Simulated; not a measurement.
**C2H8ClGa: nudged elastic band (part 1 of 2)**

C2H8ClGa, computed with RHF/def2-mTZVP.

One setting was made poor on purpose. It belongs to a series of runs on one base structure; here: band between the two ends. Figures and captions count atoms from 1; the log counts them from 0 in places.

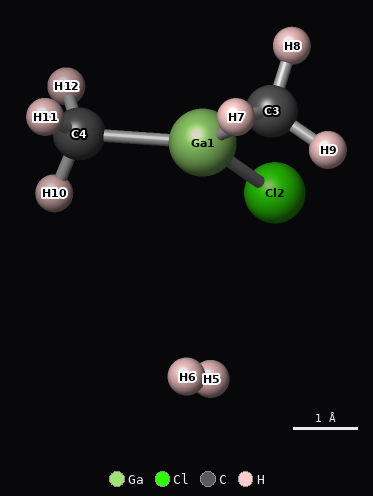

Figure 1. The starting structure (ball-and-stick view, seen at a tilt; atoms are numbered from 1 in the order of the input). Sticks mark near contacts. Bond lengths as drawn: Cl–Ga 2.20 Å, C–Ga 1.98 Å, C–H 1.08 to 1.09 Å and H–H 0.73 Å.

Key numbers

| quantity | value |
| --- | --- |
| outcome | converged |
| highest image above the start | 2.057 eV |
| highest image above the end | 0.740 eV |
| hardware | 2 threads of Arm Neoverse V1, 24 GiB of memory available, shared host |
| wall time | 2.3 min (CPU time 4.3 min) |
| peak memory | 0.29 GiB |

Remarks

A deliberately poor setting: loose force. Whether the highest image is a saddle point, and of what order, was not checked.

Input file
```yaml
crystal:
  periodic: [false, false, false]
  atoms:
    - { symbol: Ga, position_ang: [-0.706499, 0.005509, -0.093691] }
    - { symbol: Cl, position_ang: [-1.877426, -1.825439, 0.23105] }
    - { symbol: C, position_ang: [-0.020043, 0.243833, -1.932939] }
    - { symbol: C, position_ang: [-0.541791, 1.166372, 1.498862] }
    - { symbol: H, position_ang: [1.91995, -2.55474, 0.895372] }
    - { symbol: H, position_ang: [2.484546, -2.090954, 0.844499] }
    - { symbol: H, position_ang: [0.89653, 0.821649, -1.948714] }
    - { symbol: H, position_ang: [-0.750694, 0.776357, -2.534078] }
    - { symbol: H, position_ang: [0.161404, -0.709546, -2.411802] }
    - { symbol: H, position_ang: [-0.202689, 0.595982, 2.355471] }
    - { symbol: H, position_ang: [0.145934, 1.987415, 1.338566] }
    - { symbol: H, position_ang: [-1.509223, 1.583561, 1.757402] }
basis:
  gaussian: { orbitals: def2-mTZVP }
hamiltonian:
  xc: hf
neb:
  order_check: false
  images: 9
  f_tol: 0.2
  max_iterations: 60
  final_atoms:
    - { symbol: Ga, position_ang: [0.59663828, 0.15688959, 0.04598581] }
    - { symbol: Cl, position_ang: [-0.93109927, -2.80058287, 0.61451136] }
    - { symbol: C, position_ang: [0.1270369, 0.31319753, -1.88643595] }
    - { symbol: C, position_ang: [-0.36916997, 1.16819571, 1.46776675] }
    - { symbol: H, position_ang: [0.21330711, -3.30236214, 0.89397738] }
    - { symbol: H, position_ang: [1.87754825, -0.7089571, 0.44576973] }
    - { symbol: H, position_ang: [0.90543236, 0.84843417, -2.42381377] }
    - { symbol: H, position_ang: [-0.80542939, 0.84183793, -2.04770274] }
    - { symbol: H, position_ang: [0.0431892, -0.66422519, -2.35017838] }
    - { symbol: H, position_ang: [-0.30805516, 0.67939782, 2.43292971] }
    - { symbol: H, position_ang: [0.06710921, 2.15787114, 1.5820571] }
    - { symbol: H, position_ang: [-1.41650851, 1.31030243, 1.22513101] }
  initial_path:
    images:
      - { positions_ang: [[-0.706499, 0.005509, -0.093691], [-1.877426, -1.825439, 0.23105], [-0.020043, 0.243833, -1.932939], [-0.541791, 1.166372, 1.498862], [1.91995, -2.55474, 0.895372], [2.484546, -2.090954, 0.844499], [0.89653, 0.821649, -1.948714], [-0.750694, 0.776357, -2.534078], [0.161404, -0.709546, -2.411802], [-0.202689, 0.595982, 2.355471], [0.145934, 1.987415, 1.338566], [-1.509223, 1.583561, 1.757402]] }
      - { positions_ang: [[-0.57286096, 0.01095621, -0.07517639], [-1.71589716, -1.92441753, 0.28083558], [0.02082926, 0.21947863, -1.95033087], [-0.51169503, 1.15590385, 1.53575645], [1.66356288, -2.424155, 0.82500759], [2.2684092, -1.93185207, 0.77323687], [0.93455077, 0.79087137, -2.01999372], [-0.73577318, 0.74062927, -2.52691887], [0.18161095, -0.7487826, -2.40617442], [-0.17823075, 0.57909744, 2.39254139], [0.1454362, 2.00298125, 1.41059585], [-1.49994319, 1.52928819, 1.76061855]] }
      - { positions_ang: [[-0.43922292, 0.01640341, -0.05666177], [-1.55436831, -2.02339606, 0.33062116], [0.06170152, 0.19512426, -1.96772275], [-0.48159905, 1.1454357, 1.5726509], [1.40717576, -2.29357, 0.75464318], [2.05227239, -1.77275013, 0.70197473], [0.97257154, 0.76009373, -2.09127344], [-0.72085236, 0.70490154, -2.51975975], [0.20181791, -0.78801919, -2.40054683], [-0.1537725, 0.56221288, 2.42961179], [0.1449384, 2.0185475, 1.48262569], [-1.49066337, 1.47501538, 1.7638351]] }
      - { positions_ang: [[-0.30558489, 0.02185062, -0.03814716], [-1.39283947, -2.12237459, 0.38040674], [0.10257378, 0.17076989, -1.98511462], [-0.45150308, 1.13496754, 1.60954536], [1.15078864, -2.162985, 0.68427876], [1.83613559, -1.6136482, 0.6307126], [1.0105923, 0.7293161, -2.16255316], [-0.70593154, 0.66917381, -2.51260062], [0.22202486, -0.82725579, -2.39491925], [-0.12931425, 0.54532832, 2.46668218], [0.14444061, 2.03411374, 1.55465554], [-1.48138356, 1.42074257, 1.76705165]] }
      - { positions_ang: [[-0.17194685, 0.02729782, -0.01963255], [-1.23131062, -2.22135313, 0.43019231], [0.14344605, 0.14641552, -2.00250649], [-0.42140711, 1.12449939, 1.64643981], [0.89440152, -2.0324, 0.61391435], [1.61999878, -1.45454627, 0.55945046], [1.04861307, 0.69853846, -2.23383288], [-0.69101072, 0.63344608, -2.5054415], [0.24223181, -0.86649239, -2.38929166], [-0.104856, 0.52844376, 2.50375257], [0.14394281, 2.04967999, 1.62668538], [-1.47210374, 1.36646976, 1.77026819]] }
      - { positions_ang: [[-0.03830881, 0.03274503, -0.00111793], [-1.06978178, -2.32033166, 0.47997789], [0.18431831, 0.12206115, -2.01989837], [-0.39131114, 1.11403124, 1.68333426], [0.6380144, -1.901815, 0.54354994], [1.40386198, -1.29544434, 0.48818833], [1.08663384, 0.66776083, -2.3051126], [-0.6760899, 0.59771835, -2.49828237], [0.26243877, -0.90572898, -2.38366408], [-0.08039775, 0.5115592, 2.54082296], [0.14344501, 2.06524624, 1.69871523], [-1.46282393, 1.31219695, 1.77348474]] }
      - { positions_ang: [[0.08868061, 0.05757394, 0.00830282], [-1.04204527, -2.4163819, 0.50688459], [0.17286203, 0.16028843, -1.99320589], [-0.3868829, 1.12486413, 1.64022076], [0.55307294, -2.18192443, 0.61363543], [1.49859923, -1.17814689, 0.47970461], [1.05039354, 0.7038955, -2.32885283], [-0.7019578, 0.64654226, -2.40816645], [0.21858885, -0.85742822, -2.37696694], [-0.12592923, 0.54512692, 2.51924431], [0.12817785, 2.08377122, 1.6753836], [-1.45356084, 1.31181805, 1.663814]] }
      - { positions_ang: [[0.21567003, 0.08240285, 0.01772357], [-1.01430877, -2.51243214, 0.53379128], [0.16140574, 0.1985157, -1.9665134], [-0.38245467, 1.13569703, 1.59710726], [0.46813148, -2.46203386, 0.68372091], [1.59333649, -1.06084944, 0.47122089], [1.01415325, 0.74003016, -2.35259307], [-0.7278257, 0.69536618, -2.31805052], [0.17473894, -0.80912747, -2.3702698], [-0.17146071, 0.57869465, 2.49766566], [0.11291069, 2.1022962, 1.65205198], [-1.44429776, 1.31143914, 1.55414325]] }
      - { positions_ang: [[0.34265944, 0.10723176, 0.02714431], [-0.98657227, -2.60848239, 0.56069797], [0.14994946, 0.23674298, -1.93982092], [-0.37802643, 1.14652992, 1.55399375], [0.38319003, -2.74214328, 0.7538064], [1.68807374, -0.943552, 0.46273717], [0.97791295, 0.77616483, -2.3763333], [-0.7536936, 0.7441901, -2.2279346], [0.13088903, -0.76082671, -2.36357266], [-0.2169922, 0.61226237, 2.47608701], [0.09764353, 2.12082118, 1.62872035], [-1.43503468, 1.31106024, 1.4444725]] }
      - { positions_ang: [[0.46964886, 0.13206068, 0.03656506], [-0.95883577, -2.70453263, 0.58760466], [0.13849318, 0.27497026, -1.91312844], [-0.3735982, 1.15736282, 1.51088025], [0.29824857, -3.02225271, 0.82389189], [1.782811, -0.82625455, 0.45425345], [0.94167265, 0.8122995, -2.40007353], [-0.77956149, 0.79301402, -2.13781867], [0.08703912, -0.71252595, -2.35687552], [-0.26252368, 0.64583009, 2.45450836], [0.08237637, 2.13934616, 1.60538873], [-1.4257716, 1.31068133, 1.33480176]] }
      - { positions_ang: [[0.59663828, 0.15688959, 0.04598581], [-0.93109927, -2.80058287, 0.61451136], [0.1270369, 0.31319753, -1.88643595], [-0.36916997, 1.16819571, 1.46776675], [0.21330711, -3.30236214, 0.89397738], [1.87754825, -0.7089571, 0.44576973], [0.90543236, 0.84843417, -2.42381377], [-0.80542939, 0.84183793, -2.04770274], [0.0431892, -0.66422519, -2.35017838], [-0.30805516, 0.67939782, 2.43292971], [0.06710921, 2.15787114, 1.5820571], [-1.41650851, 1.31030243, 1.22513101]] }
```

Run as:
```bash
dft run input.yaml --threads 2 --pin off --max-ram 3072MiB --backend cpu --events-out ev --progress --plain --runs-dir out
```

Log
```
Engine: dft, aarch64-unknown-linux-gnu
Functional definition: HF
  exchange = exact_x
  correlation = 0
1232 factors; integrals over basis functions are off by at most 5.8e-4 eV
mean field evaluation 1: about -67023.8763 eV, gradient 3.5e1 eV
mean field evaluation 2: about -67024.0022 eV, gradient 3.5e1 eV
mean field evaluation 4: about -67027.1108 eV, gradient 4.0e0 eV
mean field evaluation 8: about -67027.1478 eV, gradient 2.1e-1 eV
mean field -67027.14797650 eV, -2463.2022555036 hartree, gradient 2.2e-5 eV, S^2 0.000000; 0 other end points of the search recorded, 0 dependent functions left out
the calculation of the forces begins
reference -67027.14797650 eV, -2463.2022555036 hartree; 34, 34 occupied and 86, 86 virtual orbitals, 1232 factors
1231 factors; integrals over basis functions are off by at most 7.7e-4 eV
mean field evaluation 16: about -67025.7872 eV, gradient 3.6e0 eV
mean field -67025.83118502 eV, -2463.1538643092 hartree, gradient 2.7e-5 eV, S^2 0.000000; 0 other end points of the search recorded, 0 dependent functions left out
[... from here on the field's lines of each further geometry are left out, up to the last ...]
NEB iter   1: max|band force component| = 3.280e0 eV/Å  barrier→ = 2.6260 eV  barrier← = 1.3092 eV  Δτ_max = 0.2000 Å  (378 SCF iters)
NEB iter   2: max|band force component| = 2.970e0 eV/Å  barrier→ = 2.0997 eV  barrier← = 0.7829 eV  Δτ_max = 0.2000 Å  (284 SCF iters)
NEB iter   3: max|band force component| = 8.589e-1 eV/Å  barrier→ = 2.1029 eV  barrier← = 0.7861 eV  Δτ_max = 0.2000 Å  (276 SCF iters)
NEB iter   4: max|band force component| = 5.829e-1 eV/Å  barrier→ = 2.1183 eV  barrier← = 0.8015 eV  Δτ_max = 0.1343 Å  (278 SCF iters)
NEB iter   5: max|band force component| = 3.860e-1 eV/Å  barrier→ = 2.0697 eV  barrier← = 0.7529 eV  CI = image 6  Δτ_max = 0.1257 Å  (276 SCF iters)
the calculation of the forces begins
reference -67025.81279331 eV, -2463.1531884264 hartree; 34, 34 occupied and 86, 86 virtual orbitals, 1231 factors
1232 factors; integrals over basis functions are off by at most 6.9e-4 eV
mean field evaluation 576: about -67025.0909 eV, gradient 1.9e-5 eV
mean field -67025.09087063 eV, -2463.1266582573 hartree, gradient 2.4e-5 eV, S^2 0.000000; 1 other end points of the search recorded, 0 dependent functions left out
the calculation of the forces begins
reference -67025.09087063 eV, -2463.1266582573 hartree; 34, 34 occupied and 86, 86 virtual orbitals, 1232 factors
NEB iter   6: max|band force component| = 1.523e-1 eV/Å  barrier→ = 2.0571 eV  barrier← = 0.7403 eV  CI = image 6  Δτ_max = 0.0000 Å  (605 SCF iters)
```

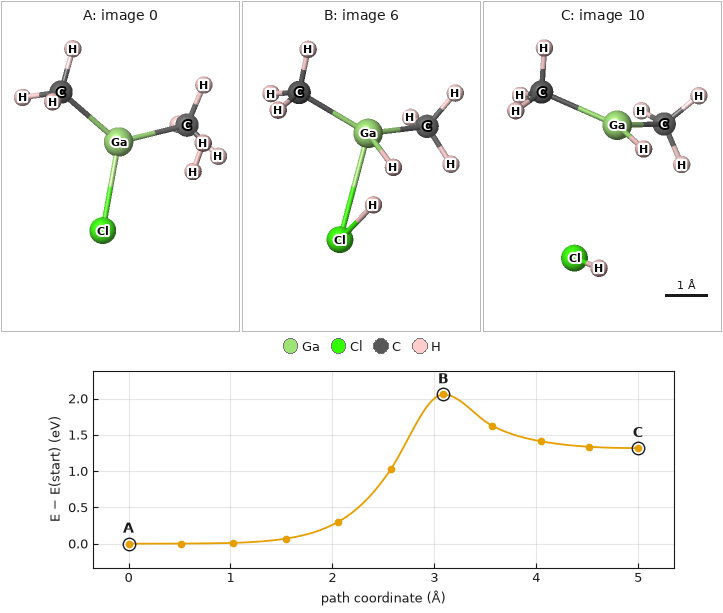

Figure 2. Images of the last band (counted from 0; ball-and-stick, seen at a tilt) above the energy along the path; the line is a cubic interpolation that uses the forces. The highest image is number 6, 2.057 eV above the start and 0.740 eV above the end (the climbing image); the end lies 1.317 eV above the start. The path is 5.00 Å long. The band converged in 6 iterations.
